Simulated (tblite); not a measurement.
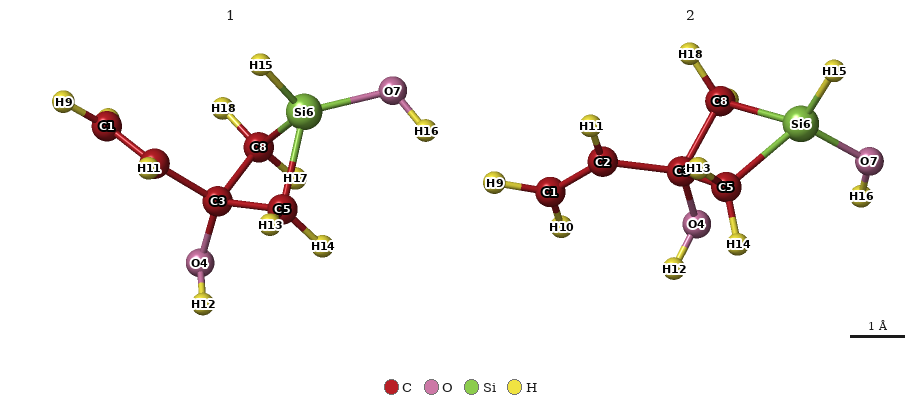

Two geometries of C$_{5}$H$_{10}$O$_{2}$Si, drawn at one scale. One is the start of a relaxation, the other its converged end. Style: ball-and-stick. Shown face on.

Method: GFN2-xTB geometry optimisation, gas phase (tblite). 

Which geometry has the lower energy?

Structure 2 is the relaxed one. The largest move after the best rigid fit is that of H15, 2.11 Å. By element the largest moves are H 2.11 Å, O 1.41 Å, C 1.28 Å, Si 0.73 Å. Some distances before and after: Si6–O7 1.698 → 1.624 Å, Si6–C8 1.846 → 1.910 Å, C3–C5 1.498 → 1.556 Å, C5–Si6 1.867 → 1.913 Å. Among the angles between lasting bonds that change: O7–Si6–H15 117.1° → 103.4°, H17–C8–H18 117.8° → 108.1°, C5–Si6–H15 112.0° → 121.6°. Among other motions, torsion angles change about C2–C3 by about 70°, C3–C5 by about 60°, C3–C8 by about 55°. Over 161 geometry steps the energy falls by 1.036 eV.

Timing: the GFN2-xTB geometry optimisation behind this (18 atoms in its input) took 4.8 s (wall time) on one thread of Intel Xeon at 2.5 GHz, with a peak memory of 0.18 GiB. The host was shared, so the time is rough.
